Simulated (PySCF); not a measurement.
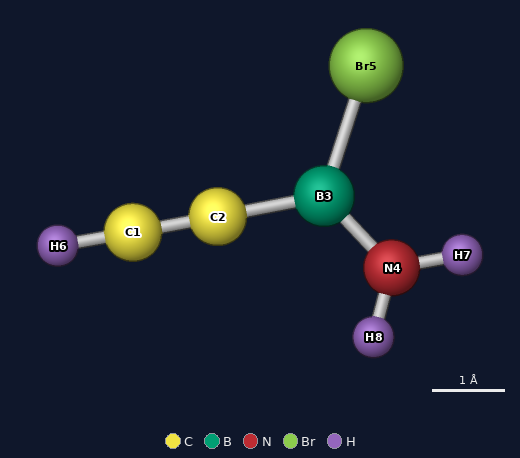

Fig. 1: The input geometry of the first run (ball-and-stick view, seen on its broad side; atoms are numbered from 1 in the order of the input).

**What a change does: NMR shielding calculation on C$_{2}$H$_{3}$BBrN**

System: C$_{2}$H$_{3}$BBrN.
Method of the first run: GIAO revPBE/pcSseg-1 NMR shielding, non-relativistic, IEF-PCM chloroform (PySCF 2.14.0).

The geometry comes from this level: PBE0-D3(BJ)/def2-SVP. Text and figures count atoms from 1; the logs count them from 0 in places.

### Input file, the first run
```
{"job": {"kind": "nmr", "xc": "revPBE", "basis": "pcSseg-1", "solvent": "chloroform", "pop": false}, "charge": 0, "multiplicity": 1}
C      2.172071     0.033753    -0.496996
C      1.000833     0.197308    -0.211683
B     -0.468749     0.412481     0.147146
N     -1.369254    -0.639583     0.244712
Br    -1.098641     2.213753     0.477522
H      3.208716    -0.101917    -0.748588
H     -2.343721    -0.507351     0.481284
H     -1.092196    -1.599032     0.082039
```

The first line tells a small driver script what to run in PySCF; the rest is the geometry in Å.

Command:
```bash
OMP_NUM_THREADS=1 python <driver script> task.json out
```

Hardware: 1 CPU thread, shared host.

### Output (the first run)
```
coarse grid: 35408 points
cycle   1  E = -2731.1919914641  dE = -7.287e-01  |g| = 9.547e-01  |ddm| = 2.896e+00
cycle   2  E = -2731.0899101803  dE =  1.021e-01  |g| = 9.531e-01  |ddm| = 1.051e+00
cycle   3  E = -2731.2038788377  dE = -1.140e-01  |g| = 5.068e-01  |ddm| = 9.465e-01
cycle   4  E = -2731.2579384323  dE = -5.406e-02  |g| = 1.919e-01  |ddm| = 4.050e-01
cycle   5  E = -2731.2659716769  dE = -8.033e-03  |g| = 7.443e-02  |ddm| = 1.670e-01
cycle   6  E = -2731.2672757325  dE = -1.304e-03  |g| = 1.633e-02  |ddm| = 5.566e-02
cycle   7  E = -2731.2673475965  dE = -7.186e-05  |g| = 2.214e-03  |ddm| = 1.894e-02
cycle   8  E = -2731.2673489181  dE = -1.322e-06  |g| = 1.141e-03  |ddm| = 4.128e-03
final grid: 73808 points
cycle   9  E = -2731.2673260235  dE =  2.690e-07  |g| = 1.671e-03  |ddm| = 3.217e-03
cycle  10  E = -2731.2673252558  dE =  7.678e-07  |g| = 2.500e-03  |ddm| = 3.762e-03
cycle  11  E = -2731.2673265219  dE = -1.266e-06  |g| = 4.885e-04  |ddm| = 2.326e-03
cycle  12  E = -2731.2673265827  dE = -6.083e-08  |g| = 7.645e-05  |ddm| = 3.391e-04
cycle  13  E = -2731.2673265841  dE = -1.412e-09  |g| = 1.400e-05  |ddm| = 5.912e-05
cycle  14  E = -2731.2673265842  dE = -4.366e-11  |g| = 3.416e-06  |ddm| = 1.247e-05
converged SCF energy = -2731.2673265842

GIAO shielding tensors (ppm)
atom      isotropic    diamagn.    paramagn.     s11        s22        s33       span
  0 C       81.415     258.351    -176.937     11.347     18.619    214.279    202.932
  1 C       93.423     257.068    -163.645     -9.874      0.244    289.900    299.774
  2 B       70.774     193.540    -122.766     41.809     69.678    100.836     59.026
  3 N      133.975     316.001    -182.026     24.932    188.318    188.676    163.744
  4 Br    2368.668    3123.419    -754.751   1889.196   2468.137   2748.671    859.475
  5 H       28.157      32.374      -4.217     23.920     24.181     36.369     12.449
  6 H       26.628      28.643      -2.014     21.632     24.970     33.283     11.651
  7 H       26.428      29.758      -3.330     21.697     23.402     34.184     12.487
```

The input of the second run differs as follows (lines with − go, lines with + come):
```diff
-C      2.172071     0.033753    -0.496996
-C      1.000833     0.197308    -0.211683
-B     -0.468749     0.412481     0.147146
-N     -1.369254    -0.639583     0.244712
-Br    -1.098641     2.213753     0.477522
-H      3.208716    -0.101917    -0.748588
-H     -2.343721    -0.507351     0.481284
-H     -1.092196    -1.599032     0.082039
+C      2.203452     0.132791    -0.629013
+C      1.044089     0.189850    -0.258313
+B     -0.403236     0.255390     0.202432
+N     -1.306597    -0.869697     0.126023
+Br    -0.963889     1.979754     0.911188
+H      3.226860     0.081913    -0.956405
+H     -2.126664    -0.652787    -0.441171
+H     -1.674015    -1.117214     1.045260
```

Predict how the results change.

With the same method and basis, the second run lies 23.0 kcal/mol higher. The HOMO goes from −6.71 to −6.04 eV. The LUMO goes from −1.80 to −2.92 eV. The dipole moment goes from 3.24 to 0.83 D. Of all shieldings, the largest change is that of Br5, by −506.9 ppm. The number of SCF iterations is the same.

### Output (the second run)
```
coarse grid: 35408 points
cycle   1  E = -2731.1435478381  dE = -7.312e-01  |g| = 9.835e-01  |ddm| = 2.854e+00
cycle   2  E = -2731.0040458198  dE =  1.395e-01  |g| = 1.060e+00  |ddm| = 1.494e+00
cycle   3  E = -2731.1888902835  dE = -1.848e-01  |g| = 4.150e-01  |ddm| = 1.339e+00
cycle   4  E = -2731.2181665217  dE = -2.928e-02  |g| = 2.158e-01  |ddm| = 4.137e-01
cycle   5  E = -2731.2297980643  dE = -1.163e-02  |g| = 5.920e-02  |ddm| = 1.739e-01
cycle   6  E = -2731.2306033669  dE = -8.053e-04  |g| = 1.783e-02  |ddm| = 5.273e-02
cycle   7  E = -2731.2306847586  dE = -8.139e-05  |g| = 2.075e-03  |ddm| = 1.760e-02
cycle   8  E = -2731.2306858698  dE = -1.111e-06  |g| = 4.503e-04  |ddm| = 2.316e-03
final grid: 73808 points
cycle   9  E = -2731.2306845001  dE =  4.509e-08  |g| = 6.202e-04  |ddm| = 1.330e-03
cycle  10  E = -2731.2306843311  dE =  1.690e-07  |g| = 9.794e-04  |ddm| = 1.750e-03
cycle  11  E = -2731.2306846057  dE = -2.745e-07  |g| = 2.254e-04  |ddm| = 1.072e-03
cycle  12  E = -2731.2306846162  dE = -1.052e-08  |g| = 7.569e-05  |ddm| = 1.763e-04
cycle  13  E = -2731.2306846176  dE = -1.406e-09  |g| = 2.885e-06  |ddm| = 5.595e-05
cycle  14  E = -2731.2306846176  dE =  7.731e-12  |g| = 1.696e-06  |ddm| = 6.326e-06
converged SCF energy = -2731.2306846176

GIAO shielding tensors (ppm)
atom      isotropic    diamagn.    paramagn.     s11        s22        s33       span
  0 C       68.948     257.648    -188.700      4.933     30.636    171.275    166.343
  1 C       86.084     258.013    -171.929    -14.890     -8.156    281.297    296.187
  2 B       45.124     192.149    -147.025     15.148     32.507     87.717     72.569
  3 N      199.257     313.358    -114.101    140.643    211.227    245.902    105.259
  4 Br    1861.810    3124.269   -1262.459   1001.725   2283.558   2300.147   1298.422
  5 H       27.129      31.974      -4.845     23.895     24.142     33.350      9.456
  6 H       30.098      28.159       1.938     24.903     26.836     38.553     13.650
  7 H       30.097      28.158       1.939     24.902     26.834     38.556     13.654
```

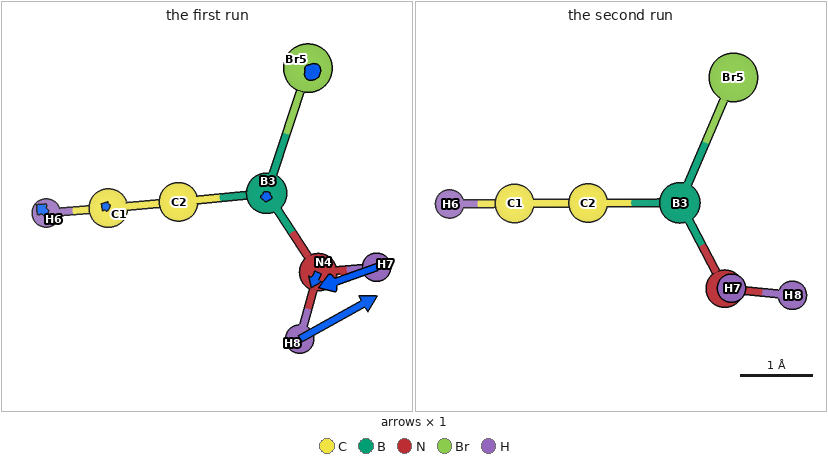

Fig. 2: The two input geometries at one scale (ball-and-stick view, seen at a tilt). The blue arrows on the first give the shifts of the atoms after the best rigid fit, at true length. H8 moves most after the best rigid fit: 1.27 Å. By element the largest moves are H 1.27 Å, Br 0.38 Å, N 0.26 Å, B 0.16 Å, C 0.14 Å. Among the contacts that change: B3–N4 1.388 → 1.445 Å, B3–Br5 1.937 → 1.947 Å, N4–H7 1.011 → 1.020 Å, C2–B3 1.528 → 1.520 Å.

### The two runs side by side

| quantity | the first run | the second run |
| --- | --- | --- |
| outcome | converged | converged |
| total energy (hartree) | −2731.267327 | −2731.230685 |
| HOMO (eV) | −6.71 | −6.04 |
| LUMO (eV) | −1.80 | −2.92 |
| dipole moment (D) | 3.24 | 0.83 |
| shielding of C1 (ppm) | 81.4 | 68.9 |
| shielding of C2 (ppm) | 93.4 | 86.1 |
| shielding of B3 (ppm) | 70.8 | 45.1 |
| shielding of N4 (ppm) | 134.0 | 199.3 |
| shielding of Br5 (ppm) | 2368.7 | 1861.8 |
| shielding of H7 (ppm) | 26.6 | 30.1 |
| shielding of H8 (ppm) | 26.4 | 30.1 |
| SCF iterations | 14 | 14 |
| basis functions | 124 | 124 |
| wall time (shared host) | 7.8 s | 7.4 s |

For both runs: Spin–orbit coupling is left out, which matters for the heavy atoms.

Hardware for the timed runs behind this: one thread of Intel Xeon Platinum 8488C. The machines were shared with other jobs.
